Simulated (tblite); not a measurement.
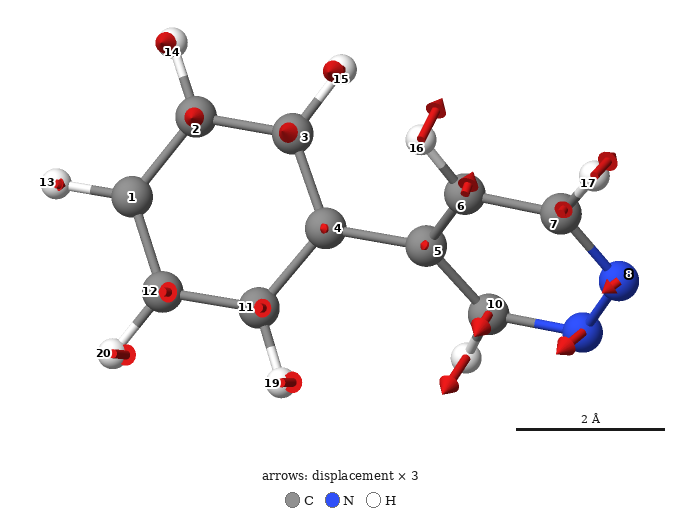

This is a relaxation of C₁₀H₈N₂. The starting structure is drawn; red arrows show the displacements, 3 times their true length. The two geometries are superimposed by the best rigid fit.

Style: ball-and-stick. Shown at a tilt.

Computed with GFN2-xTB geometry optimisation, gas phase in tblite 0.8.0. 

Describe the change and its energy.

Answer. Over 61 geometry steps the energy falls by 25.7 kJ/mol. An H atom moves most after the best rigid fit: 0.28 Å. By element the largest moves are H 0.28 Å, N 0.21 Å, C 0.18 Å. Near-neighbour distances that change, for instance: N–N 1.364 → 1.300 Å, C–N 1.362 → 1.315 Å, C–C 1.411 → 1.382 Å, C–N 1.345 → 1.319 Å. Bond angles that change, for instance: C–C–H 117.3° → 119.9°.

The GFN2-xTB geometry optimisation behind this (20 atoms in its input) took 0.51 s of wall time on one thread of Arm Neoverse V1, with a peak memory of 0.18 GiB. The host was shared, so the time is rough.
